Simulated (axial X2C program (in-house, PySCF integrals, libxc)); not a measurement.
## Run report: TcSi⁺, relativistic diatomic calculation

- system: TcSi⁺, single determinant with Ω = 1.
- method: PBE0, two-component X2C with atomic mean-field Coulomb and Gaunt terms, Tc dyall-cv3z, Si dyall-v3z (cores contracted) (axial X2C program (in-house, PySCF integrals, libxc))

### Input file
```
{"zs": [43, 14], "q": 1, "bas": ["dyall-cv3z", "dyall-v3z"], "levels": ["PBE0", "HF", "PBE"], "cc": true, "r0": 2.44, "thr": -2.0, "nmax": 90, "npts": 10, "nst": 2, "ntry": 6}
```

The line is the task of a batch: nuclear charges, charge, bases, the levels to run, a first guess of the distance and further settings. This report covers PBE0 with spin-orbit coupling. The log is that of the reference distance 2.144 Å, started from orbitals converged before.

Hardware: 1 thread of Arm Neoverse N1, 98 GiB of memory available, shared host.

The run was one of a batch that the task file lists, launched with:
```bash
python <driver script> task.json out
```

### The program's output
```
two-component X2C + atomic mean field  PBE0
basis functions 196  fitting functions 970  grid points 5077
iter        total energy     max residual
   1      -4572.990674495     8.12e-05
   2      -4572.990674521     2.85e-05
   3      -4572.990674530     3.41e-05
   4      -4572.990674536     1.13e-05
converged
one-electron -6590.77821460  Coulomb 2021.34033687  exact exchange -36.89541332  xc functional -113.14086899  nuclear repulsion 148.58427284  atomic mean-field constant -2.10078734
```

### The points of the curve

```csv
R (Å),E (hartree),"dipole (D; origin at the first atom, positive when the second is positive)",highest filled (eV),lowest empty (eV)
2.015,−4572.985413,1.93,−12.12,−8.99
2.080,−4572.989665,1.97,−12.09,−9.03
2.144,−4572.990675,2.01,−12.01,−9.07
2.219,−4572.988904,2.07,−11.82,−9.10
2.294,−4572.984907,2.13,−11.63,−9.13
```

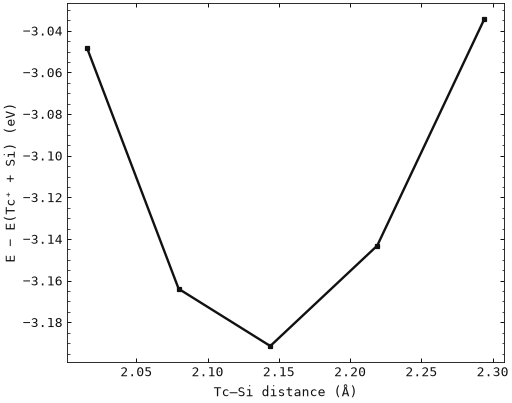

Energy at 5 bond lengths, for one set of occupations held fixed; the line joins the points. A polynomial of degree 3 through 5 points gives rₑ = 2.136 Å, ωₑ = 449.1 cm⁻¹ and Bₑ = 0.1694 cm⁻¹. The minimum lies 3.19 eV below Tc⁺ + Si, each computed as one determinant at the same level.

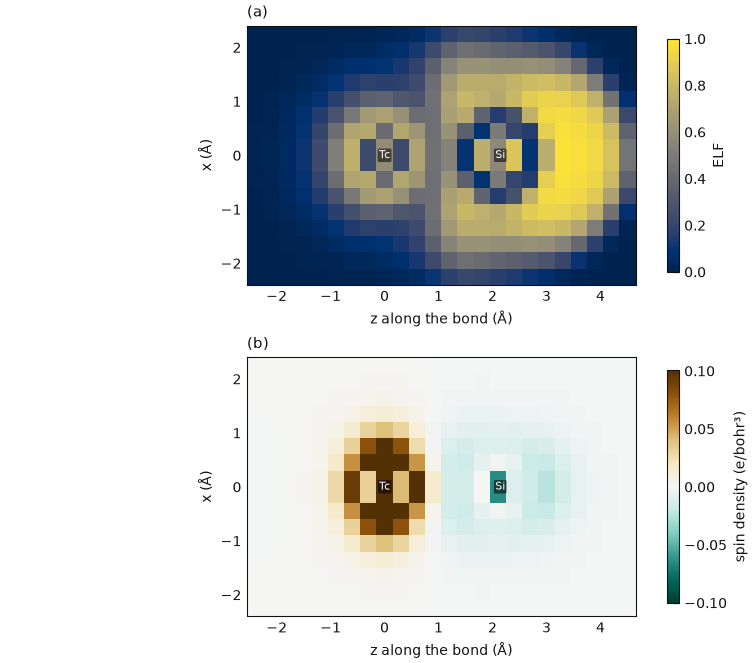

(a) electron localisation function; (b) spin density, in a plane that holds the axis, at 2.14 Å, on points 0.3 Å apart (one half computed, the other mirrored); the structure near the nuclei is finer than these points.

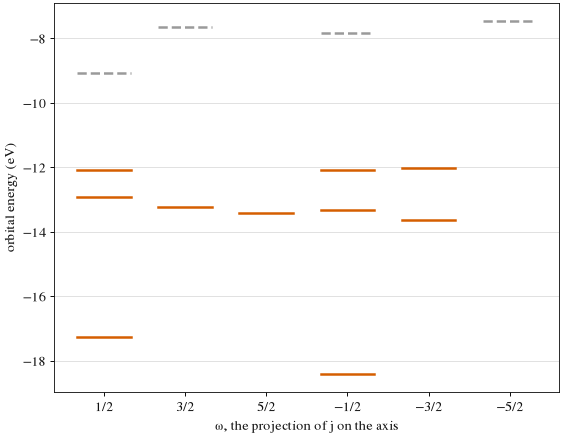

Orbital energies near the frontier at 2.14 Å, filled (solid) and empty (dashed). The highest filled spinor (−3/2; 57 % Tc d, 35 % Si p) lies at −12.01 eV, the lowest empty one (1/2; 44 % Si p, 44 % Tc s) at −9.07 eV.

### Results in brief

- outcome: converged
- bond length rₑ: 2.136 Å
- ωₑ: 449.1 cm⁻¹
- energy at the minimum: −4572.99070 hartree
- depth below the fragments: 3.19 eV
- wall time: 23 s
- peak memory: 0.66 GiB

### Remarks

To bear in mind: 5 of the 10 points asked for were kept.
